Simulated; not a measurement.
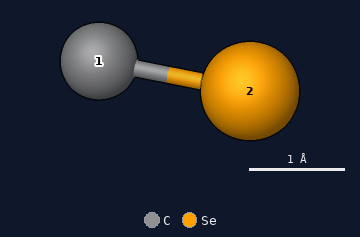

*The input geometry (ball-and-stick view, seen at an oblique angle; atoms are numbered from 1 in the order of the input).*

Bond lengths as drawn: C–Se 1.65 Å.

## CSe: single-point calculation

System: CSe.
Method: LC-wPBE/aug-pcseg-1, RKS.

Input file
```yaml
basis:
  gaussian:
    orbitals: aug-pcseg-1.json
crystal:
  periodic: [false, false, false]
  atoms:
    - {symbol: C, position_ang: [0.625610, -3.714390, 2.544590]}
    - {symbol: Se, position_ang: [-0.990380, -3.668190, 2.193850]}
hamiltonian:
  xc: {name: LC-wPBE}
```

Run on 1 thread of Intel Xeon @ 2.70GHz, 189 GiB of memory available, shared host.

Launch command:
```bash
dft run job.yaml --threads 1 --pin off --max-ram 2610MiB --events-out events.jsonl --progress --plain --runs-dir runs
```

Log
```
Functional definition: LC-wPBE
  name "LC-wPBE"
  parameter omega = 0.4/bohr
  exchange = pbe_x_sr(omega) + exact_x_lr(omega)
  correlation = pbe_c
589 factors; their error is unknown
224 factors; integrals over basis functions are off by at most 5.3e-5 eV
mean field evaluation 1: about -66365.1474 eV, gradient 1.7e1 eV
mean field evaluation 2: about -66364.7405 eV, gradient 2.1e1 eV
mean field evaluation 4: about -66365.9495 eV, gradient 3.2e-1 eV
mean field evaluation 8: about -66365.9352 eV, gradient 6.8e-2 eV
mean field evaluation 16: about -66365.9352 eV, gradient 1.5e-5 eV
mean field -66365.93516310 eV, -2438.9031327973 hartree, gradient 1.5e-5 eV, S^2 0.000000; 0 other end points of the search recorded, 0 dependent functions left out
reference -66365.93516311 eV, -2438.9031327976 hartree; 20, 20 occupied and 39, 39 virtual orbitals, 589 factors
Total energy: -66365.93516311 eV, -2438.9031327976 hartree
```

Summary

| quantity | value |
| --- | --- |
| outcome | converged |
| total energy | −2438.903133 hartree |
| basis functions | 59 |
| SCF solution under orbital rotations | stable |
| wall time | 1.5 s |
| peak memory | 0.1 GiB |
